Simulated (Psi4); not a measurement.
# BGeNH6 (SMILES B[NH][GeH3]) at wB97X/6-31G(d) (spherical functions)

What is the energy change on altering one bond length of BGeNH6 at wB97X/6-31G* (spherical functions)? 

The results are computed with Psi4 1.11.

### Step 1. The structure to begin with

BGeNH6: 9 atoms, total charge 0, spin state singlet. SMILES: `B[NH][GeH3]`. Geometry: relaxed at PBE0-D4/def2-TZVP.

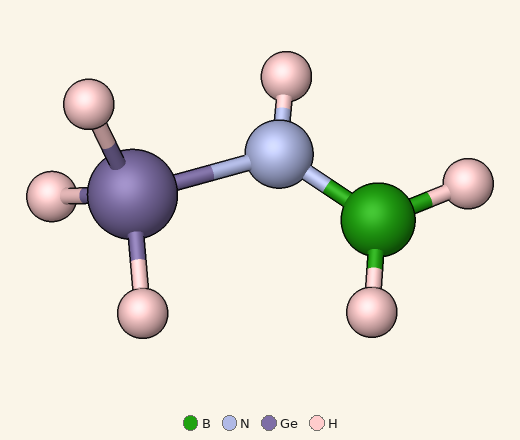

The structure, seen from a chosen angle (boron green, nitrogen light blue, germanium purple, hydrogen pink).

### Step 2. A single-point energy at wB97X/6-31G(d) (spherical functions)

Contents of job.py:

```python
import psi4

psi4.set_memory('2200 MB')
psi4.set_num_threads(1)
psi4.core.set_output_file('output.dat', False)

geom = psi4.geometry("""
0 1
B     -0.874000     0.629500    -1.162900
N     -0.023300     0.687100    -0.062700
Ge     0.665200    -0.761400     0.866600
H     -1.217900    -0.440700    -1.581000
H     -1.249100     1.647000    -1.674800
H      0.253900     1.598400     0.272500
H      2.201600    -0.714800     0.804900
H      0.114900    -2.015200     0.184600
H      0.217300    -0.676000     2.335700
symmetry c1
""")

options = {'basis': '6-31G*', 'reference': 'rks', 'puream': True, 'e_convergence': 1e-09, 'd_convergence': 1e-08, 'scf_type': 'pk', 'dft_radial_points': 99, 'dft_spherical_points': 590}
psi4.set_options(options)

E, wfn = psi4.energy('wb97x', return_wfn=True)
psi4.oeprop(wfn, 'WIBERG_LOWDIN_INDICES', 'MULLIKEN_CHARGES', 'DIPOLE')
print('E =', round(E, 9))
for k, v in sorted(psi4.core.scalar_variables().items()):
    print(f'{k:45s} {v:18.10f}')
```

Run with:

```sh
$ python job.py
```

output.dat:

```text
[...]
  Running in c1 symmetry.
[...]
  Nuclear repulsion =  177.534512165479441
[...]
  Multiplicity = 1
[...]
  Nalpha       = 25
  Nbeta        = 25
[...]
    Number of basis functions: 72
[...]
   @RKS iter   1: -2158.57797741709373   -2.52633e+00   3.69750e-02 ADIIS/DIIS
[...]
   @RKS iter  12: -2159.96878137907152   -2.27374e-12   2.89319e-09 DIIS
[...]
    Orbital Energies [Eh]
    ---------------------
    Doubly Occupied:
       1A   -398.552202     2A    -49.840602     3A    -44.365214
       4A    -44.364873     5A    -44.364843     6A    -14.399792
       7A     -6.817630     8A     -6.350871     9A     -4.525408
      10A     -4.523914    11A     -4.523695    12A     -1.338612
      13A     -1.335985    14A     -1.335436    15A     -1.333407
      16A     -1.333121    17A     -0.976104    18A     -0.690233
      19A     -0.633074    20A     -0.536638    21A     -0.477325
      22A     -0.467171    23A     -0.449034    24A     -0.403848
      25A     -0.385276
[...]
  @RKS Final Energy: -2159.96878137907152
   => Energetics <=
    Nuclear Repulsion Energy =            177.5345121654794411
    One-Electron Energy =               -3357.9532622604706376
    Two-Electron Energy =                1091.7726853232400117
    DFT Exchange-Correlation Energy =     -71.3227166073204017
    Empirical Dispersion Energy =           0.0000000000000000
    VV10 Nonlocal Energy =                  0.0000000000000000
    Total Energy =                      -2159.9687813790715154
[...]
 Multipole Moments:
 ------------------------------------------------------------------------------------
     Multipole            Electronic (a.u.)      Nuclear  (a.u.)        Total (a.u.)
 ------------------------------------------------------------------------------------
 L = 1.  Multiply by 2.5417464519 to convert [e a0] to [Debye]
 Dipole X            :          3.7680126           -3.3287215            0.4392911
 Dipole Y            :         -4.1076245            4.1632646            0.0556401
 Dipole Z            :          4.9879081           -4.4201616            0.5677465
 Magnitude           :                                                    0.7200059
[...]
  Mulliken Charges: (a.u.)
   Center  Symbol    Alpha    Beta     Spin     Total
       1     B     2.44308  2.44308  0.00000  0.11383
       2     N     3.79005  3.79005  0.00000 -0.58010
       3    GE    15.93424 15.93424  0.00000  0.13152
       4     H     0.52130  0.52130  0.00000 -0.04259
       5     H     0.51904  0.51904  0.00000 -0.03807
       6     H     0.32918  0.32918  0.00000  0.34163
       7     H     0.49172  0.49172  0.00000  0.01655
       8     H     0.47970  0.47970  0.00000  0.04061
       9     H     0.49169  0.49169  0.00000  0.01662
   Total alpha = 25.00000, Total beta = 25.00000, Total charge =  0.00000
[...]
```

The script printed:

```text
E = -2159.968781379
CURRENT ENERGY                                  -2159.9687813791
CURRENT REFERENCE ENERGY                        -2159.9687813791
DD SOLVATION ENERGY                                 0.0000000000
DFT FUNCTIONAL TOTAL ENERGY                     -2159.9687813791
DFT TOTAL ENERGY                                -2159.9687813791
DFT VV10 ENERGY                                     0.0000000000
DFT XC ENERGY                                     -71.3227166073
GRID ELECTRONS ALPHA                               24.9999994205
GRID ELECTRONS BETA                                24.9999994205
GRID ELECTRONS TOTAL                               49.9999988410
NUCLEAR REPULSION ENERGY                          177.5345121655
ONE-ELECTRON ENERGY                             -3357.9532622605
PCM POLARIZATION ENERGY                             0.0000000000
PE ENERGY                                           0.0000000000
SCF ITERATION ENERGY                            -2159.9687813791
SCF ITERATIONS                                     12.0000000000
SCF TOTAL ENERGY                                -2159.9687813791
TWO-ELECTRON ENERGY                              1091.7726853232
XC GRID RADIAL POINTS                              99.0000000000
XC GRID SPHERICAL POINTS                          590.0000000000
XC GRID TOTAL POINTS                           499166.0000000000
```

Run time: 12 s. Hardware: 1 thread of Intel Xeon 6975P-C (Granite Rapids), shared host; peak memory 1.2 GiB.

### Step 3. The distorted shape: energy and gradient at wB97X/6-31G(d) (spherical functions)

Contents of calc.inp:

```
memory 2.2 GB

molecule system {
  B     -0.686444     0.120733    -0.906941
  N      0.164256     0.178333     0.193259
  Ge     0.852756    -1.270167     1.122559
  H     -1.030344    -0.949467    -1.325041
  H     -1.249100     1.647000    -1.674800
  H      0.441456     1.089633     0.528459
  H      2.389156    -1.223567     1.060859
  H      0.302456    -2.523967     0.440559
  H      0.404856    -1.184767     2.591659
  symmetry c1
  no_reorient
  no_com
}

set basis 6-31G*
set reference rks
set puream true
set e_convergence 1e-09
set d_convergence 1e-08
set scf_type pk
set dft_radial_points 99
set dft_spherical_points 590

energy_value, wavefunction = gradient('wb97x', return_wfn=True)
oeprop(wavefunction, 'LOWDIN_CHARGES', 'DIPOLE', 'WIBERG_LOWDIN_INDICES')
```

Run with:

```sh
$ psi4 -i calc.inp -o calc.out -n 1
```

calc.out:

```text
[...]
  Running in c1 symmetry.
[...]
  Nuclear repulsion =  175.843522339760852
[...]
  Multiplicity = 1
[...]
  Nalpha       = 25
  Nbeta        = 25
[...]
    Number of basis functions: 72
[...]
   @RKS iter   1: -2158.50270387793444   -2.60274e+00   3.70176e-02 DIIS/ADIIS
[...]
   @RKS iter  12: -2159.90159823791873   -9.09495e-13   3.03316e-09 DIIS
[...]
    Orbital Energies [Eh]
    ---------------------
    Doubly Occupied:
       1A   -398.562430     2A    -49.850819     3A    -44.375513
       4A    -44.375060     5A    -44.375010     6A    -14.414105
       7A     -6.876892     8A     -6.361085     9A     -4.535921
      10A     -4.533995    11A     -4.533728    12A     -1.349112
      13A     -1.346206    14A     -1.345595    15A     -1.343501
      16A     -1.343193    17A     -0.990420    18A     -0.699106
      19A     -0.645126    20A     -0.520970    21A     -0.489082
      22A     -0.476789    23A     -0.457831    24A     -0.397795
      25A     -0.355409
[...]
  @RKS Final Energy: -2159.90159823791873
   => Energetics <=
    Nuclear Repulsion Energy =            175.8435223397608524
    One-Electron Energy =               -3354.0310445961845289
    Two-Electron Energy =                1089.5179670540492225
    DFT Exchange-Correlation Energy =     -71.2320430355444643
    Empirical Dispersion Energy =           0.0000000000000000
    VV10 Nonlocal Energy =                  0.0000000000000000
    Total Energy =                      -2159.9015982379187335
[...]
  -Total Gradient:
     Atom            X                  Y                   Z
    ------   -----------------  -----------------  -----------------
       1        0.018090950661    -0.053234882008     0.024812685974
       2        0.004948080187    -0.008607228348     0.006633986877
       3       -0.001697180171     0.003226201496    -0.002206479326
       4        0.003463083957    -0.004516732969     0.004586232770
       5       -0.024588896516     0.065266189715    -0.033518056354
       6       -0.000576129787    -0.002807108741    -0.000688148848
       7       -0.000640088774    -0.000205102258     0.000419428236
       8        0.000536330013     0.000987915306     0.000652367450
       9        0.000579753408    -0.000222646274    -0.000538909897
[...]
 Multipole Moments:
 ------------------------------------------------------------------------------------
     Multipole            Electronic (a.u.)      Nuclear  (a.u.)        Total (a.u.)
 ------------------------------------------------------------------------------------
 L = 1.  Multiply by 2.5417464519 to convert [e a0] to [Debye]
 Dipole X            :        -48.9883660           49.6322281            0.6438621
 Dipole Y            :         78.8896001          -79.2522470           -0.3626469
 Dipole Z            :        -64.0907733           64.9341852            0.8434119
 Magnitude           :                                                    1.1213451
[...]
```

Run time: 18 s. Hardware: 1 thread of Intel Xeon 6975P-C (Granite Rapids), shared host; peak memory 1.2 GiB.

### Step 4. What came out

Level: wB97X/6-31G* (spherical functions).

| quantity | value |
| --- | --- |
| first shape: total energy | -2159.96878 Eh |
| first shape: dipole moment | 1.83 D |
| first shape: HOMO energy | -10.48 eV |
| first shape: LUMO energy | 2.65 eV |
| first shape: HOMO–LUMO gap | 13.13 eV |
| distorted shape: total energy | -2159.90160 Eh |
| distorted shape: dipole moment | 2.85 D |
| distorted shape: HOMO energy | -9.67 eV |
| distorted shape: LUMO energy | 2.40 eV |
| distorted shape: HOMO–LUMO gap | 12.07 eV |
| distorted shape: largest force on an atom | 3.979 eV/Å |
| energy change with the B1–H5 bond stretched from 1.199 to 1.799 Å | 1.828 eV |

What this shows: With the B1–H5 bond stretched from 1.199 to 1.799 Å the energy rises by 1.83 eV (42 kcal/mol). The first shape isn't relaxed at this level, so the change isn't measured from a minimum. Mulliken charges (first shape) run from -0.58 on N2 to +0.34 on H6.
